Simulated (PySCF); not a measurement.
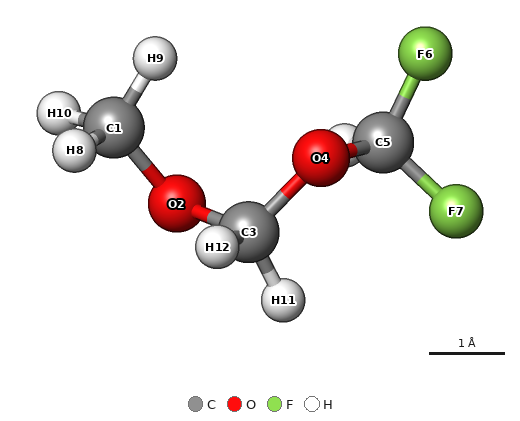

Figure 1. The input geometry of run A (ball-and-stick view, seen at a tilt; atoms are numbered from 1 in the order of the input). Bond lengths as drawn: C–F 1.33 to 1.35 Å, C–H 1.10 to 1.11 Å and C–O 1.36 to 1.41 Å.

## C3H6F2O2: one change and its effect

System: C3H6F2O2, SMILES COCOC(F)F.
Method of run A: TDDFT PBE0/def2-SVP, vertical, gas phase, core orbitals frozen in the response (PySCF 2.14.0).

The geometry comes from this level: PBE0-D3(BJ)/def2-SVP. Text and figures count atoms from 1; the logs count them from 0 in places.

The input, run A:
```
{"job": {"kind": "uv", "xc": "PBE0", "basis": "def2-SVP"}, "charge": 0, "multiplicity": 1}
C     -1.888867    -0.175412    -0.230706
O     -0.688251    -0.668757    -0.772205
C      0.281043    -0.947334     0.163187
O      0.794502     0.214898     0.776828
C      1.565655     0.988376    -0.030612
F      1.630198     2.202475     0.515046
F      2.820669     0.494486    -0.092163
H     -2.330342    -0.895935     0.482570
H     -1.738710     0.784720     0.291035
H     -2.588584    -0.026630    -1.063139
H      1.082428    -1.495175    -0.357939
H     -0.107049    -1.555120     0.999227
H      1.171409     1.057423    -1.060208
```

The first line tells a small driver script what to run in PySCF; the rest is the geometry in Å.

Launched with:
```bash
OMP_NUM_THREADS=1 python <driver script> task.json out
```

Hardware: 1 CPU thread, shared host.

Output (run A):
```
coarse grid: 11328 points
cycle   1  E = -466.9785738981  dE =  1.040e+00  |g| = 9.528e-01  |ddm| = 3.549e+00
cycle   2  E = -466.8492038036  dE =  1.294e-01  |g| = 1.300e+00  |ddm| = 1.522e+00
cycle   3  E = -467.1374417735  dE = -2.882e-01  |g| = 4.790e-02  |ddm| = 9.106e-01
cycle   4  E = -467.1376986601  dE = -2.569e-04  |g| = 2.953e-02  |ddm| = 4.692e-02
cycle   5  E = -467.1378438732  dE = -1.452e-04  |g| = 8.465e-03  |ddm| = 2.576e-02
cycle   6  E = -467.1378565355  dE = -1.266e-05  |g| = 1.268e-03  |ddm| = 6.671e-03
cycle   7  E = -467.1378568590  dE = -3.235e-07  |g| = 3.827e-04  |ddm| = 1.273e-03
final grid: 111480 points
cycle   8  E = -467.2105539816  dE = -2.587e-05  |g| = 1.110e-02  |ddm| = 2.492e-02
cycle   9  E = -467.2105378566  dE =  1.612e-05  |g| = 1.471e-02  |ddm| = 1.692e-02
cycle  10  E = -467.2105777394  dE = -3.988e-05  |g| = 7.930e-04  |ddm| = 9.637e-03
cycle  11  E = -467.2105778831  dE = -1.437e-07  |g| = 1.441e-04  |ddm| = 8.674e-04
cycle  12  E = -467.2105778864  dE = -3.328e-09  |g| = 6.791e-05  |ddm| = 1.545e-04
cycle  13  E = -467.2105778871  dE = -7.010e-10  |g| = 1.291e-05  |ddm| = 4.886e-05
converged SCF energy = -467.2105778871

Static polarisability (au): isotropic 39.555, principal 34.102 39.057 45.505

Singlet excitations
state   eV       nm        f      main configurations
  1   8.8510    140.1   0.02629   H->L 0.97
  2   9.6698    128.2   0.02686   H-1->L 0.88
  3   9.7359    127.3   0.05048   H->L+1 0.93
  4   9.8434    126.0   0.08414   H->L+2 0.77, H->L+3 0.16
  5   9.9190    125.0   0.01717   H-2->L 0.85
  6  10.0163    123.8   0.01684   H->L+3 0.69, H->L+2 0.15
  7  10.4911    118.2   0.01175   H->L+4 0.40, H->L+5 0.25, H-1->L+1 0.23
  8  10.5182    117.9   0.01551   H-1->L+1 0.67, H->L+4 0.20
  9  10.5349    117.7   0.00441   H-1->L+2 0.81
 10  10.6025    116.9   0.07359   H->L+5 0.56, H->L+4 0.34

Triplet excitations (Tamm-Dancoff, eV): 8.4630 9.1929 9.2919 9.6003
```

The input of run B differs as follows (lines with − go, lines with + come):
```diff
-"basis": "def2-SVP"
+"basis": "6-31G*"
```

How does run B compare with run A?

The total energy of run B is 213.1 kcal/mol lower, which measures the change of settings and not a stability. The HOMO goes from −8.41 to −8.23 eV. The LUMO goes from 1.88 to 2.74 eV. The dipole moment goes from 2.57 to 2.40 D. The lowest excitation goes from 8.85 to 9.36 eV. The strongest computed line goes from 9.84 to 10.65 eV (the strongest in each run, whichever transition that is). The number of SCF iterations is the same. The basis functions go from 128 to 110.

Output (run B):
```
coarse grid: 11328 points
cycle   1  E = -467.4218524431  dE =  1.085e+00  |g| = 9.591e-01  |ddm| = 3.267e+00
cycle   2  E = -467.2878645305  dE =  1.340e-01  |g| = 1.320e+00  |ddm| = 1.437e+00
cycle   3  E = -467.5832734051  dE = -2.954e-01  |g| = 4.455e-02  |ddm| = 8.607e-01
cycle   4  E = -467.5834941685  dE = -2.208e-04  |g| = 3.111e-02  |ddm| = 5.039e-02
cycle   5  E = -467.5836617362  dE = -1.676e-04  |g| = 8.068e-03  |ddm| = 2.671e-02
cycle   6  E = -467.5836732650  dE = -1.153e-05  |g| = 1.643e-03  |ddm| = 6.692e-03
cycle   7  E = -467.5836738179  dE = -5.529e-07  |g| = 3.454e-04  |ddm| = 1.438e-03
final grid: 111480 points
cycle   8  E = -467.5500998265  dE = -2.061e-05  |g| = 1.094e-02  |ddm| = 1.907e-02
cycle   9  E = -467.5500854941  dE =  1.433e-05  |g| = 1.431e-02  |ddm| = 1.567e-02
cycle  10  E = -467.5501233770  dE = -3.788e-05  |g| = 7.927e-04  |ddm| = 8.696e-03
cycle  11  E = -467.5501235189  dE = -1.420e-07  |g| = 1.440e-04  |ddm| = 8.303e-04
cycle  12  E = -467.5501235225  dE = -3.577e-09  |g| = 6.510e-05  |ddm| = 1.635e-04
cycle  13  E = -467.5501235232  dE = -6.612e-10  |g| = 1.593e-05  |ddm| = 5.145e-05
converged SCF energy = -467.5501235232

Static polarisability (au): isotropic 39.705, principal 34.344 38.985 45.786

Singlet excitations
state   eV       nm        f      main configurations
  1   9.3560    132.5   0.01185   H->L 0.95
  2  10.1994    121.6   0.02187   H-1->L 0.87
  3  10.2835    120.6   0.01418   H->L+2 0.69, H->L+1 0.13, H->L+3 0.08
  4  10.4286    118.9   0.05772   H-2->L 0.45, H->L+1 0.40
  5  10.4738    118.4   0.03772   H-2->L 0.46, H->L+1 0.39
  6  10.6467    116.5   0.09928   H->L+3 0.68, H->L+2 0.15
  7  11.0353    112.4   0.05202   H->L+4 0.88
  8  11.0751    111.9   0.00802   H-1->L+2 0.67, H-1->L+3 0.12
  9  11.1343    111.4   0.00172   H-1->L+1 0.67, H-1->L+3 0.12
 10  11.1634    111.1   0.02006   H->L+5 0.80

Triplet excitations (Tamm-Dancoff, eV): 8.8261 9.6580 9.7692 10.0010
```

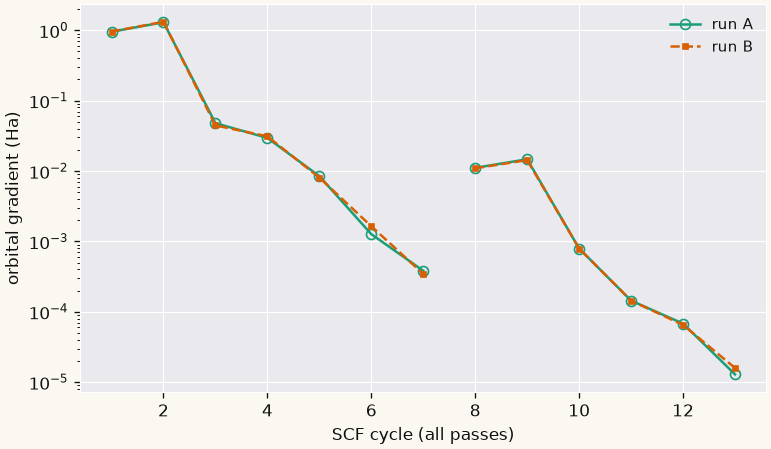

Figure 2. Convergence of the two runs: orbital gradient against the SCF cycle. A break in a curve parts two SCF passes (coarse and final grid). Run A takes 13 cycles in all, and run B takes 13.

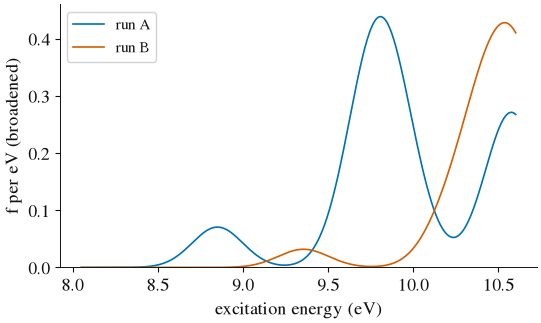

Figure 3. Absorption of the two runs from their computed states, each broadened by a Gaussian of 0.35 eV full width; the range ends where the shorter list of states ends.

The two runs side by side:

| quantity | run A | run B |
| --- | --- | --- |
| outcome | converged | converged |
| total energy (hartree) | −467.210578 | −467.550124 |
| HOMO (eV) | −8.41 | −8.23 |
| LUMO (eV) | 1.88 | 2.74 |
| dipole moment (D) | 2.57 | 2.40 |
| lowest excitation (eV) | 8.85 | 9.36 |
| SCF iterations | 13 | 13 |
| strongest computed line (eV) | 9.84 | 10.65 |
| basis functions | 128 | 110 |
| wall time (shared host) | 14 s | 12 s |

Hardware for the timed runs behind this: one thread of Arm Neoverse V2. The machines were shared with other jobs.
